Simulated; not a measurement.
# Ge4RuC3: a trial structure relaxed, part 2 of 3

Aim: relax Ge4RuC3 from this start, VCu3S4 type (P-43m, No. 215), and see where it ends.

DFT PBE, scalar-relativistic, plane waves, PAW. Earlier steps stand in the parts before.

### 3 Coarse relaxation

Input file input.yaml:

```yaml
crystal:
  lattice:
    - [4.9673483815, 0.0, 0.0]
    - [0.0, 4.9673483815, 0.0]
    - [0.0, 0.0, 4.9673483815]
  atoms:
    - { symbol: Ge, position: [0.235, 0.235, 0.235] }
    - { symbol: Ge, position: [0.235, 0.765, 0.765] }
    - { symbol: Ge, position: [0.765, 0.765, 0.235] }
    - { symbol: Ge, position: [0.765, 0.235, 0.765] }
    - { symbol: Ru, position: [0.0, 0.0, 0.0] }
    - { symbol: C, position: [0.5, 0.0, 0.0] }
    - { symbol: C, position: [0.0, 0.5, 0.0] }
    - { symbol: C, position: [0.0, 0.0, 0.5] }
basis:
  ecutwfc: 420
kpoints:
  mp_grid: { grid: [4, 4, 4] }
hamiltonian:
  xc: pbe
scf:
  occupations: { method: gaussian, width: 0.1 }
  lower_state_search: "off"
output:
  forces: true
  stress: true
  eigenvalues: true
relax:
  adjacent_minimum: "off"
  f_tol: 0.04
  max_steps: 70
  cell: { stress_tol: 0.4 }
```

Started as:

```sh
dft run input.yaml --threads 1 --pin off --max-ram 2560MiB --backend cpu --events-out ev --progress --plain --runs-dir out
```

Log:

```text
Warning: RAYON_NUM_THREADS=1 ignored (pool sized by the plan → 1); use --threads N
Engine: dft, aarch64-unknown-linux-gnu
Pseudopotentials: kind: paw
Pseudopotential: Ge, paw, valence charge 14, recommended cutoff 420 eV (normal), Ge.paw
Pseudopotential: Ru, paw, valence charge 16, recommended cutoff 420 eV (normal), Ru.paw
Pseudopotential: C, paw, valence charge 4, recommended cutoff 420 eV (normal), C.paw
Functional definition: PBE
  parameter kappa = 0.804
  parameter beta = 0.06672455060314922
  exchange = pbe_x(kappa = kappa, mu = beta*pi^2/3)
  correlation = pbe_c(beta = beta)
Crystal: 8 atoms, lattice volume = 122.567 Å³
Basis set: ecut = 420 eV, 2373 PW (Γ), exchange–correlation on 72×72×72 points (8 copies of the dense FFT grid, shifted against one another)
Bands: 51, of which v1, the nominal top of the filled ones, is band 42 counted from 1 (41 counted from 0)
Symmetry: 24 space group operations
Space group: P-43m (ITA 215), of the structure as read, at distance tolerance 5.0e-5 Å
k-points: 10 of 64 (time reversal used)
Non-local potential: Ge, projectors of the file, l = 0: 2, l = 1: 2, l = 2: 3, l = 3: 1
Non-local potential: Ru, projectors of the file, l = 0: 3, l = 1: 2, l = 2: 2, l = 3: 1
Non-local potential: C, projectors of the file, l = 0: 2, l = 1: 2, l = 2: 1
PAW form: soft (Blöchl's): semilocal exchange-correlation on the pseudo side does not see the compensation charge
PAW one-centre angular grid: Ge, 590 points (default); XC on 64 Gauss nodes
PAW one-centre angular grid: Ru, 590 points (default); XC on 64 Gauss nodes
PAW one-centre angular grid: C, 110 points (default); XC on 64 Gauss nodes
Initial density: superposition of atomic densities (neutral atoms: chi_scale 0, normalization atom), corrected by the library's trained network
Initial wavefunctions: pseudopotential atomic-orbital guess
Functional: x = pbe(κ = 0.804, μ = 0.2195149727645171), c = pbe(β = 0.06672455060314922)
SCF iter   1: F=—  HF=-23795.588645 eV  |F-HF|=—  |Δ(HF+E_count)|=         —  Δρ=1.54e-2  dr2=3.90e-1  ethr=1.77e-3  ⟨swp⟩=5.9  Hψ=1782  notcnv=0
preconditioner: auto → LDOS  [metal: Δε(μ)=0.049 eV  Ē_g=19.060 eV  σ=0.100 eV  W_gap=0.27  n_scr=32 (ndim 8)  ℏωp=29.2 eV  f_vac=0.020  D(μ)=7.44/eV (n_scr^D=80)  β→1.0]
SCF iter   2: F=—  HF=-23795.563996 eV  |F-HF|=—  |Δ(HF+E_count)|=   2.46e-2  Δρ=5.87e-3  dr2=6.59e-2  ethr=4.64e-4  ⟨swp⟩=2.0  Hψ=1066  notcnv=0  defer=26
SCF iter   3: F=—  HF=-23795.567592 eV  |F-HF|=—  |Δ(HF+E_count)|=   3.60e-3  Δρ=4.01e-3  dr2=2.20e-2  ethr=7.84e-5  ⟨swp⟩=2.7  Hψ=1037  notcnv=0  defer=26
SCF iter   4: F=—  HF=-23795.563021 eV  |F-HF|=—  |Δ(HF+E_count)|=   4.57e-3  Δρ=1.70e-3  dr2=5.76e-3  ethr=2.62e-5  ⟨swp⟩=2.0  Hψ=874  notcnv=0  defer=26
SCF iter   5: F=—  HF=-23795.562521 eV  |F-HF|=—  |Δ(HF+E_count)|=   5.00e-4  Δρ=3.92e-4  dr2=2.31e-4  ethr=6.86e-6  ⟨swp⟩=3.0  Hψ=896  notcnv=0  defer=26
SCF iter   6: F=—  HF=-23795.562453 eV  |F-HF|=—  |Δ(HF+E_count)|=   6.80e-5  Δρ=1.48e-4  dr2=2.48e-5  ethr=2.75e-7  ⟨swp⟩=2.0  Hψ=856  notcnv=0  defer=26
SCF iter   7: F=—  HF=-23795.562423 eV  |F-HF|=—  |Δ(HF+E_count)|=   2.95e-5  Δρ=2.28e-5  dr2=6.16e-7  ethr=2.96e-8  ⟨swp⟩=2.2  Hψ=877  notcnv=0  defer=24
SCF iter   8: F=-23795.562424 eV  HF=-23795.562423 eV  |F-HF|=2.29e-8  |Δ(HF+E_count)|=   2.00e-7  Δρ=4.68e-6  dr2=1.76e-8  ethr=1.19e-10  ⟨swp⟩=10.1  Hψ=2275  notcnv=0
SCF 1 converged in 8 iterations: F = -23795.562424 eV  dr2 = 1.76e-8
relax step   1: F+E_penalty+E_count = -23795.56242351 eV  Δ(F+E_penalty+E_count) = +0.000e0 eV  max|allowed force component| = 5.819e0 eV/Å  Δτ_max = 0.0000 Å  P = +31.183 GPa  Ω = 122.567 Å³  (8 SCF iters, dr2 threshold 1.00e-7 eV, accepted)
Crystal: 8 atoms, lattice volume = 125.673 Å³
Basis set: ecut = 420 eV, 2517 PW (Γ), exchange–correlation on 72×72×72 points (8 copies of the dense FFT grid, shifted against one another)
Initial density: handed on by an earlier stage of this run
Initial wavefunctions: those handed on with the density
SCF iter   1: F=—  HF=-23801.422063 eV  |F-HF|=—  |Δ(HF+E_count)|=         —  Δρ=4.58e-2  dr2=5.75e0  ethr=3.10e-3  ⟨swp⟩=6.8  Hψ=1777  notcnv=0  defer=1
preconditioner: auto → Kerker (q_TF=auto, 2.551 Å⁻¹)  [metal: Δε(μ)=0.075 eV  Ē_g=18.648 eV  σ=0.100 eV  W_gap=0.37  n_scr=32 (ndim 8)  ℏωp=28.9 eV  f_vac=0.008  D(μ)=4.91/eV (n_scr^D=32)]
SCF iter   2: F=—  HF=-23800.995979 eV  |F-HF|=—  |Δ(HF+E_count)|=   4.26e-1  Δρ=2.51e-2  dr2=1.98e0  ethr=3.10e-3  ⟨swp⟩=2.0  Hψ=631  notcnv=0  defer=9
SCF iter   3: F=—  HF=-23800.749759 eV  |F-HF|=—  |Δ(HF+E_count)|=   2.46e-1  Δρ=4.85e-3  dr2=9.19e-2  ethr=2.35e-3  ⟨swp⟩=2.1  Hψ=613  notcnv=0  defer=17
SCF iter   4: F=—  HF=-23800.740798 eV  |F-HF|=—  |Δ(HF+E_count)|=   8.96e-3  Δρ=3.07e-3  dr2=1.47e-2  ethr=1.09e-4  ⟨swp⟩=3.1  Hψ=1073  notcnv=0  defer=23
SCF iter   5: F=—  HF=-23800.736231 eV  |F-HF|=—  |Δ(HF+E_count)|=   4.57e-3  Δρ=1.14e-3  dr2=2.07e-3  ethr=1.75e-5  ⟨swp⟩=2.0  Hψ=729  notcnv=0  defer=23
SCF iter   6: F=—  HF=-23800.736282 eV  |F-HF|=—  |Δ(HF+E_count)|=   5.14e-5  Δρ=5.29e-4  dr2=9.34e-4  ethr=2.46e-6  ⟨swp⟩=2.0  Hψ=596  notcnv=0  defer=23
SCF iter   7: F=—  HF=-23800.736214 eV  |F-HF|=—  |Δ(HF+E_count)|=   6.76e-5  Δρ=1.36e-4  dr2=7.71e-5  ethr=1.11e-6  ⟨swp⟩=1.4  Hψ=494  notcnv=0  defer=23
SCF iter   8: F=—  HF=-23800.736261 eV  |F-HF|=—  |Δ(HF+E_count)|=   4.71e-5  Δρ=4.53e-5  dr2=2.25e-6  ethr=9.18e-8  ⟨swp⟩=2.0  Hψ=566  notcnv=0  defer=23
SCF iter   9: F=-23800.736262 eV  HF=-23800.736262 eV  |F-HF|=3.03e-9  |Δ(HF+E_count)|=   6.89e-7  Δρ=1.04e-5  dr2=1.82e-7  ethr=9.52e-10  ⟨swp⟩=10.1  Hψ=2297  notcnv=0
SCF 2 converged in 9 iterations: F = -23800.736262 eV  dr2 = 1.82e-7
relax step   2: F+E_penalty+E_count = -23800.73626212 eV  Δ(F+E_penalty+E_count) = -5.174e0 eV  max|allowed force component| = 1.909e0 eV/Å  Δτ_max = 0.1948 Å  P = +2.851 GPa  Ω = 125.673 Å³  energy of the carried Pulay correction = -3.163e-3 eV  (9 SCF iters, dr2 threshold 8.00e-7 eV, accepted)
Crystal: 8 atoms, lattice volume = 109.642 Å³
Basis set: ecut = 420 eV, 2103 PW (Γ), exchange–correlation on 72×72×72 points (8 copies of the dense FFT grid, shifted against one another)
SCF iter   1: F=—  HF=-23802.806427 eV  |F-HF|=—  |Δ(HF+E_count)|=         —  Δρ=4.96e-2  dr2=4.94e0  ethr=3.10e-3  ⟨swp⟩=7.7  Hψ=2074  notcnv=0  defer=3
preconditioner: auto → Kerker (q_TF=auto, 2.610 Å⁻¹)  [metal: Δε(μ)=0.093 eV  Ē_g=18.805 eV  σ=0.100 eV  W_gap=0.49  n_scr=26 (ndim 8)  ℏωp=30.9 eV  f_vac=0.000  D(μ)=4.19/eV (n_scr^D=32)]
SCF iter   2: F=—  HF=-23802.474790 eV  |F-HF|=—  |Δ(HF+E_count)|=   3.32e-1  Δρ=1.92e-2  dr2=8.32e-1  ethr=3.10e-3  ⟨swp⟩=2.0  Hψ=627  notcnv=0  defer=8
SCF iter   3: F=—  HF=-23802.415034 eV  |F-HF|=—  |Δ(HF+E_count)|=   5.98e-2  Δρ=5.04e-3  dr2=9.60e-3  ethr=9.90e-4  ⟨swp⟩=2.0  Hψ=574  notcnv=0  defer=23
SCF iter   4: F=—  HF=-23802.414837 eV  |F-HF|=—  |Δ(HF+E_count)|=   1.96e-4  Δρ=2.03e-3  dr2=7.73e-3  ethr=1.14e-5  ⟨swp⟩=2.0  Hψ=945  notcnv=0  defer=22
SCF iter   5: F=—  HF=-23802.414035 eV  |F-HF|=—  |Δ(HF+E_count)|=   8.02e-4  Δρ=7.96e-4  dr2=1.23e-3  ethr=9.20e-6  ⟨swp⟩=2.0  Hψ=799  notcnv=0  defer=22
SCF iter   6: F=—  HF=-23802.413960 eV  |F-HF|=—  |Δ(HF+E_count)|=   7.54e-5  Δρ=1.75e-4  dr2=3.58e-5  ethr=1.47e-6  ⟨swp⟩=1.9  Hψ=513  notcnv=0  defer=22
SCF iter   7: F=—  HF=-23802.413874 eV  |F-HF|=—  |Δ(HF+E_count)|=   8.65e-5  Δρ=4.53e-5  dr2=2.31e-6  ethr=4.26e-8  ⟨swp⟩=2.6  Hψ=939  notcnv=0  defer=22
SCF iter   8: F=-23802.413874 eV  HF=-23802.413874 eV  |F-HF|=1.43e-7  |Δ(HF+E_count)|=   1.28e-7  Δρ=1.04e-5  dr2=2.08e-7  ethr=9.52e-10  ⟨swp⟩=9.4  Hψ=2252  notcnv=0
SCF 3 converged in 8 iterations: F = -23802.413874 eV  dr2 = 2.08e-7
relax step   3: F+E_penalty+E_count = -23802.41387366 eV  Δ(F+E_penalty+E_count) = -1.678e0 eV  max|allowed force component| = 8.574e-1 eV/Å  Δτ_max = 0.1998 Å  P = +1.635 GPa  Ω = 109.642 Å³  energy of the carried Pulay correction = +1.407e-2 eV  (8 SCF iters, dr2 threshold 8.00e-7 eV, accepted)
[... 12 lines left out ...]
relax step   4: F+E_penalty+E_count = -23802.64113444 eV  Δ(F+E_penalty+E_count) = -2.273e-1 eV  max|allowed force component| = 1.461e-1 eV/Å  Δτ_max = 0.1425 Å  P = +7.018 GPa  Ω = 99.461 Å³  energy of the carried Pulay correction = +2.632e-2 eV  (8 SCF iters, dr2 threshold 8.00e-7 eV, accepted)
[... 11 lines left out ...]
relax step   5: F+E_penalty+E_count = -23802.73682836 eV  Δ(F+E_penalty+E_count) = -9.569e-2 eV  max|allowed force component| = 2.550e-1 eV/Å  Δτ_max = 0.0547 Å  P = +0.281 GPa  Ω = 105.708 Å³  energy of the carried Pulay correction = +1.868e-2 eV  (7 SCF iters, dr2 threshold 8.00e-7 eV, accepted)
[... 10 lines left out ...]
relax step   6: F+E_penalty+E_count = -23802.75795552 eV  Δ(F+E_penalty+E_count) = -2.113e-2 eV  max|allowed force component| = 6.118e-2 eV/Å  Δτ_max = 0.0304 Å  P = -0.301 GPa  Ω = 104.954 Å³  energy of the carried Pulay correction = +1.958e-2 eV  (6 SCF iters, dr2 threshold 8.00e-7 eV, accepted)
[... 11 lines left out ...]
relax step   7: F+E_penalty+E_count = -23802.75904544 eV  Δ(F+E_penalty+E_count) = -1.090e-3 eV  max|allowed force component| = 2.638e-3 eV/Å  Δτ_max = 0.0051 Å  P = +0.008 GPa  Ω = 104.905 Å³  energy of the carried Pulay correction = +1.964e-2 eV  (6 SCF iters, dr2 threshold 2.34e-7 eV, accepted)
Basis set: ecut = 420 eV, 2103 PW (Γ), exchange–correlation on 64×64×64 points (8 copies of the dense FFT grid, shifted against one another)
Initial wavefunctions: pseudopotential atomic-orbital guess (no wavefunctions were taken with the density)
iter 1 solved again at ethr=1.52e-7 eV; its pass at ethr=3.10e-3 eV (dr2=1.27e-4 eV) is discarded
SCF iter   1: F=—  HF=-23802.748073 eV  |F-HF|=—  |Δ(HF+E_count)|=         —  Δρ=3.53e-4  dr2=2.30e-5  ethr=1.52e-7  ⟨swp⟩=3.0  Hψ=2864  notcnv=0
preconditioner: auto → Kerker (q_TF=auto, 2.629 Å⁻¹)  [metal: Δε(μ)=0.101 eV  Ē_g=18.845 eV  σ=0.100 eV  W_gap=0.44  n_scr=26 (ndim 8)  ℏωp=31.6 eV  f_vac=0.000  D(μ)=4.38/eV (n_scr^D=32)]
SCF iter   2: F=—  HF=-23802.748051 eV  |F-HF|=—  |Δ(HF+E_count)|=   2.23e-5  Δρ=2.02e-4  dr2=8.69e-6  ethr=2.74e-8  ⟨swp⟩=2.0  Hψ=878  notcnv=0
SCF iter   3: F=—  HF=-23802.748062 eV  |F-HF|=—  |Δ(HF+E_count)|=   1.09e-5  Δρ=6.26e-5  dr2=8.99e-7  ethr=1.03e-8  ⟨swp⟩=2.2  Hψ=792  notcnv=0
SCF iter   4: F=—  HF=-23802.748050 eV  |F-HF|=—  |Δ(HF+E_count)|=   1.13e-5  Δρ=9.83e-6  dr2=8.42e-8  ethr=1.07e-9  ⟨swp⟩=2.0  Hψ=924  notcnv=0
iter 5 did not close the SCF: its close was put off for the readings that it lacked (scf_convergence_deferred on its scf_iter line)
SCF iter   5: F=-23802.748050 eV  HF=-23802.748050 eV  |F-HF|=1.87e-9  |Δ(HF+E_count)|=   1.46e-8  Δρ=1.74e-6  dr2=3.07e-9  ethr=1.00e-10  ⟨swp⟩=2.0  Hψ=887  notcnv=0
SCF iter   6: F=-23802.748050 eV  HF=-23802.748050 eV  |F-HF|=3.27e-11  |Δ(HF+E_count)|=  1.09e-11  Δρ=3.01e-7  dr2=1.01e-10  ethr=3.66e-12  ⟨swp⟩=2.1  Hψ=1850  notcnv=0
SCF 8 converged in 6 iterations: F = -23802.748050 eV  dr2 = 1.01e-10
relax step   8: F+E_penalty+E_count = -23802.74805035 eV  Δ(F+E_penalty+E_count) = +1.100e-2 eV  max|allowed force component| = 3.168e-3 eV/Å  Δτ_max = 0.0000 Å  P = -0.111 GPa  Ω = 104.905 Å³  stress off target by 1.11e-1 GPa  SCF on the basis re-selected at this cell (its energy is not comparable with the rows above)  (6 SCF iters)
basis re-selected at this cell: Δ(F+E_penalty+E_count) = +1.100e-2 eV, ΔP = -0.119 GPa vs the last step (what re-selecting the basis moved, of the pressure what is left beyond the Pulay correction that the steps carried, after the strain that the cell walked since its last selection, with what the two solves' SCF thresholds leave and, on support functions, any second-order correction that the steps lacked; it is no measure of the basis error at this ecutwfc). The dense FFT grid was sized anew with the basis: this SCF ran on 32×32×32 points, the steps before it on 36×36×36, so part of this shift can come from that change (see relax.cell in the input reference). This SCF's stress stands 1.11e-1 GPa from its target on what of the cell is left free (relax.cell.stress_tol is 4.00e-1 GPa) and its largest allowed force component is 3.17e-3 eV/Å (relax.f_tol is 4.00e-2 eV/Å): within both
SCF converged after 6 iterations
Free energy (F): -23802.748050 eV
Harris-Foulkes:  -23802.748050 eV  (|F-HF|=3.27e-11)
Internal energy: -23802.726152 eV  (E = F + TS)
E sigma→0 (E₀):  -23802.737101 eV
Entropy (-TS):   -0.021898 eV (-2.737 meV/atom)
Fermi energy:    13.128550 eV
--- Per-component energies (eV) ---
  E_band       = -498.136620
  E_kinetic    = 1217.156710
  E_local      = -10531.389177  (includes V_loc(G=0)·N_el)
  E_nonlocal   = 2100.164622
  E_hartree    = 4439.091789
  E_xc         = -634.674638
  E_vxc        = -673.609537  (∫ρ·V_xc dr)
  E_paw        = -11835.600258  (= ΣΔE_a)
  E_vpaw       = -1488.644610  (= ΣTr[D̂ρ^β])
  E_aug_tail   = 0.001074  (compensation charges beyond the density's cutoff)
  E_ewald      = -8557.476274
  E_smearing   = -0.021898  (= −TS)
  E_closure    = -0.000000  (closes the sum)
  Σ components = -23802.748050   (vs F -23802.748050, Δ=0.00e0)
--- Forces (eV/Å), atoms counted from 1 ---
  atom   1  Ge     0.00316802     0.00316802     0.00316802
  atom   2  Ge     0.00316802    -0.00316802    -0.00316802
  atom   3  Ge    -0.00316802    -0.00316802     0.00316802
  atom   4  Ge    -0.00316802     0.00316802    -0.00316802
  atom   5  Ru     0.00000000    -0.00000000     0.00000000
  atom   6  C      0.00000000    -0.00000000    -0.00000000
  atom   7  C     -0.00000000     0.00000000    -0.00000000
  atom   8  C      0.00000000     0.00000000     0.00000000
  max |Σ_I F_I| component: 4.93e-17 eV/Å
--- Stress (GPa, compression-positive) ---
       -0.111009       0.000000      -0.000000
        0.000000      -0.111009      -0.000000
       -0.000000      -0.000000      -0.111009
  P = ⅓ Tr σ = -0.1110 GPa (-1.110 kbar)
--- Band table (eV; the first three rows and the last of 10) ---
  k-point 0: bands = ["-59.6881", "-29.7888", "-29.7888", "-29.7888", "-11.7479", "-11.7407", "-11.7407", "-11.7014", "-11.7014", "-11.7014", "-11.6682", "-11.6682", "-11.6682", "-11.6303", "-11.6303", "-11.6188", "-11.6188", "-11.6188", "-11.6136", "-11.6136", "-11.6136", "-11.5961", "-11.5961", "-11.5961", "-1.8632", "1.9639", "1.9639", "4.4253", "4.4253", "4.4253", "5.2458", "9.5238", "9.5238", "9.5238", "10.1869", "10.1869", "10.1869", "10.6884", "10.6884", "10.6884", "12.0462", "12.0462", "13.4851", "13.4851", "14.2145", "14.2145", "14.2145", "15.7911", "16.1915", "16.1915", "16.1915"]
  k-point 1: bands = ["-59.6881", "-29.7891", "-29.7887", "-29.7887", "-11.7445", "-11.7352", "-11.7273", "-11.7057", "-11.7009", "-11.7009", "-11.6696", "-11.6638", "-11.6638", "-11.6330", "-11.6304", "-11.6225", "-11.6225", "-11.6214", "-11.6188", "-11.6156", "-11.6156", "-11.6029", "-11.5951", "-11.5951", "-1.4936", "1.1064", "2.0649", "4.1746", "4.4974", "4.4974", "6.6607", "8.5699", "8.7684", "8.7684", "9.1711", "10.1052", "10.5940", "10.5940", "11.1273", "11.1273", "11.9877", "12.5379", "13.3354", "13.3354", "13.3762", "14.5535", "14.7110", "16.0500", "17.4513", "17.9129", "17.9129"]
  k-point 2: bands = ["-59.6881", "-29.7895", "-29.7886", "-29.7886", "-11.7398", "-11.7276", "-11.7127", "-11.7086", "-11.7003", "-11.7003", "-11.6742", "-11.6581", "-11.6581", "-11.6423", "-11.6286", "-11.6286", "-11.6270", "-11.6254", "-11.6250", "-11.6160", "-11.6160", "-11.6069", "-11.5945", "-11.5945", "-0.6318", "-0.1779", "2.1744", "4.5012", "4.5751", "4.5751", "7.1782", "7.9278", "8.3547", "8.3547", "8.8442", "9.7067", "10.7793", "10.7793", "11.2380", "11.2380", "11.2990", "12.6464", "13.1339", "13.1339", "13.3923", "15.7117", "15.7232", "16.7212", "19.1105", "19.3385", "19.3385"]
  k-point 9: bands = ["-59.6881", "-29.7893", "-29.7893", "-29.7893", "-11.7342", "-11.7099", "-11.7099", "-11.7099", "-11.7045", "-11.7045", "-11.6674", "-11.6674", "-11.6674", "-11.6466", "-11.6466", "-11.6466", "-11.6220", "-11.6220", "-11.6220", "-11.6107", "-11.6107", "-11.5938", "-11.5938", "-11.5938", "1.1506", "1.1506", "1.1506", "2.9097", "3.9493", "3.9493", "3.9493", "5.6872", "8.0535", "8.0535", "11.0930", "11.0930", "11.0930", "11.3729", "11.3729", "11.3729", "14.4305", "14.4305", "14.4305", "15.6683", "15.6683", "15.6683", "16.2882", "16.2882", "17.7138", "17.9721", "17.9721"]
--- Relaxed structure (7 steps of the walk, 7 accepted, 1 SCFs on fresh bases) ---
  F+E_penalty+E_count = -23802.74805035 eV   max|allowed force component| = 3.168e-3 eV/Å   (the final SCF, on the basis selected at the relaxed cell)
  cell:  # Å, volume = 104.9047 Å³
    - [4.7162657779311585, 2.2729985697820188e-33, -2.8146662426880287e-33]
    - [2.2729985697820188e-33, 4.7162657779311585, 4.172849452368011e-34]
    - [-1.4023176178118532e-33, 1.1876569219838981e-33, 4.7162657779311585]
  atoms:
    - { symbol: Ge, position: [0.29401483423487357, 0.29401483423487357, 0.29401483423487357] }
    - { symbol: Ge, position: [0.29401483423487357, 0.7059851657651264, 0.7059851657651264] }
    - { symbol: Ge, position: [0.7059851657651264, 0.7059851657651264, 0.29401483423487357] }
    - { symbol: Ge, position: [0.7059851657651264, 0.29401483423487357, 0.7059851657651264] }
    - { symbol: Ru, position: [2.2917906973257454e-18, 3.4922524911630374e-19, 6.98450498232608e-19] }
    - { symbol: C, position: [0.5, 3.4922524911630403e-19, 6.984504982326083e-19] }
    - { symbol: C, position: [2.291790697325745e-18, 0.5, 6.984504982326079e-19] }
    - { symbol: C, position: [2.291790697325745e-18, 3.4922524911630437e-19, 0.5] }
```

Run time: 55 s. Hardware: 1 thread of Arm Neoverse V1, shared host; peak memory 0.38 GiB.

Relaxation path:

```
step  E - E(step 1) (eV/cell)  largest force component (eV/Å)  pressure (GPa)  volume (Å³)
   1                   0.0000                          5.8187           31.18       122.57
   2                  -5.1738                          1.9091            2.85       125.67
   3                  -6.8515                          0.8574            1.63       109.64
   4                  -7.0787                          0.1461            7.02        99.46
   5                  -7.1744                          0.2550            0.28       105.71
   6                  -7.1955                          0.0612           -0.30       104.95
   7                  -7.1966                          0.0026            0.01       104.90
   8                  -7.1856                          0.0032           -0.11       104.90
```

Step 1 is the start. Step 8 repeats the geometry before it on a plane-wave basis chosen anew for that cell, so its energy need not be comparable with the rows above.

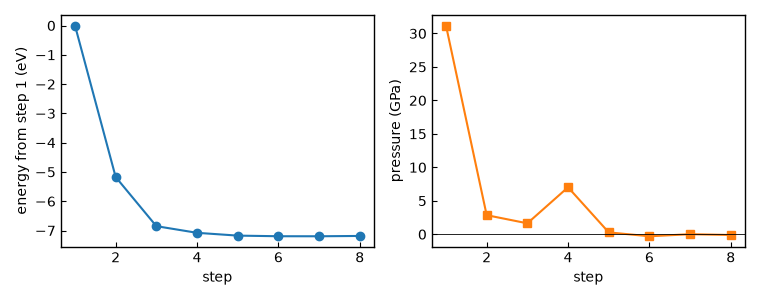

Energy and pressure along the relaxation.

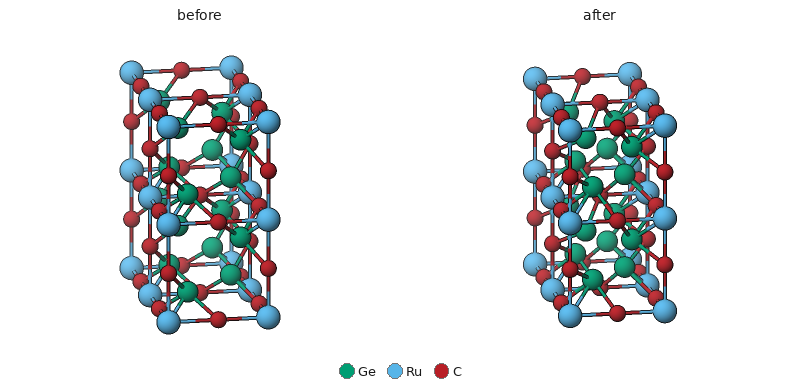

The structure before (left) and after (right) the relaxation, drawn at the same scale.

|  | before | after | change |
| --- | --- | --- | --- |
| a (Å) | 4.967 | 4.716 | -5.1 % |
| b (Å) | 4.967 | 4.716 | -5.1 % |
| c (Å) | 4.967 | 4.716 | -5.1 % |
| volume (Å³/atom) | 15.32 | 13.11 | -14.4 % |
| shortest distance (Å) | 2.022 | 2.188 | +8.2 % |
| space group (0.01 Å) | P-43m | P-43m | same |

Forces and stress were held to the start's 24 operations: a distortion of lower symmetry was not tested.

(Continued in part 3 of 3.)
